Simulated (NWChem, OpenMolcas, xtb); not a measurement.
A ladder of methods for C4H6 (cyclobutene)

C4H6 has 10 atoms, charge 0, and is taken as a singlet. As SMILES, `C1=CCC1`. The coordinates come from a PBE0-D4/def2-TZVP relaxation.

Each level gives the dipole moment (D). The values are calculated.

Measured value to compare with: NIST CCCBDB gives the dipole moment of the gas as 0.13 D.

```csv
level,kind,program,value (D),computed − measured,CPU time
GFN0-xTB,semi-empirical,xtb,0.45,+0.32,—
HF/def2-SVP,Hartree–Fock,OpenMolcas,0.08,-0.05,—
SVWN5/def2-SVP,LDA,NWChem,0.25,+0.12,13 s
BLYP/def2-SVP,GGA,OpenMolcas,0.18,+0.05,—
r2SCAN/def2-SVP,meta-GGA,NWChem,0.22,+0.09,52 s
B3LYP/def2-SVP,global hybrid,NWChem,0.15,+0.02,12 s
M06-2X/def2-SVP,hybrid meta-GGA,NWChem,0.16,+0.03,40 s
CAM-B3LYP/def2-SVP,range-separated hybrid,NWChem,0.14,+0.01,58 s
```

Nearest: CAM-B3LYP/def2-SVP (+0.01 D); farthest: GFN0-xTB (+0.32 D). The measured dipole is a vibrational average, so differences of a few hundredths of a debye mean little. Computed less measured by kind, in D (def2-SVP rows): semi-empirical +0.32; Hartree–Fock -0.05; LDA +0.12; GGA +0.05; meta-GGA +0.09; global hybrid +0.02 to +0.03; range-separated hybrid +0.01. Magnitudes only: a small dipole may point the other way at some levels. Times are those of the runs behind each value, whatever else they computed, on shared processors of several kinds: orders of magnitude only.

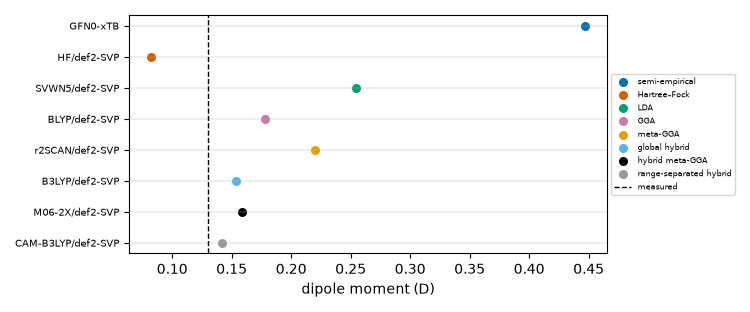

The values of the table, level by level.

Hardware for the timed runs behind this: one thread of various AMD EPYC, Arm Neoverse and Intel Xeon processors. The hosts were shared with other jobs.
